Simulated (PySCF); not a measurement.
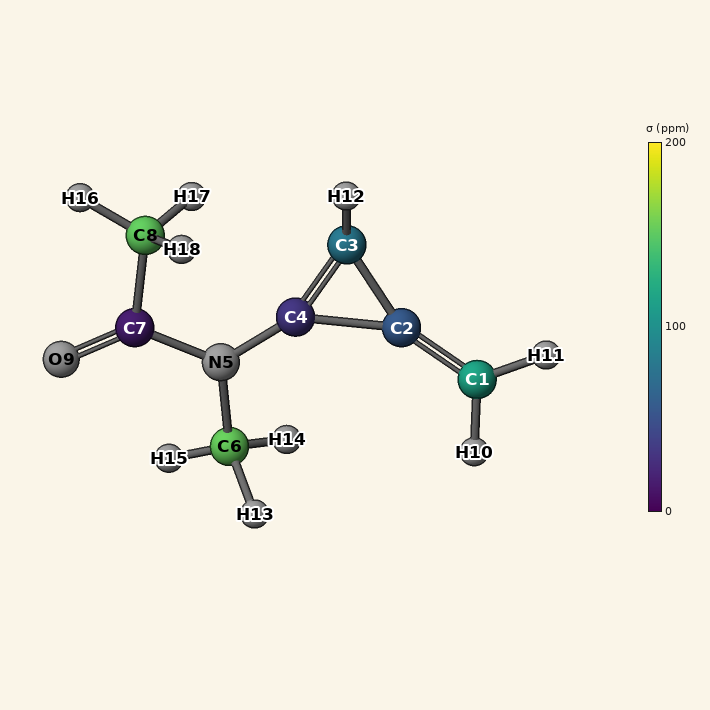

Atoms are coloured by their isotropic NMR shieldings (C only, the others grey). Geometry: a frame of a GFN2-xTB molecular-dynamics simulation, not a minimum. Properties computed with GIAO PBE0/pcSseg-1 NMR shielding, non-relativistic, gas phase (PySCF 2.14.0).

Give the isotropic NMR shieldings of the C atoms atom by atom.

```json
{"atom": "C1", "σ (ppm)": "116.9"}
{"atom": "C2", "σ (ppm)": "56.3"}
{"atom": "C3", "σ (ppm)": "80.4"}
{"atom": "C4", "σ (ppm)": "32.5"}
{"atom": "C6", "σ (ppm)": "153.8"}
{"atom": "C7", "σ (ppm)": "16.8"}
{"atom": "C8", "σ (ppm)": "151.6"}
```

Run time: the PBE0/pcSseg-1 NMR shielding run behind this (18 atoms in its input) took 87 s on one thread (processor not recorded).
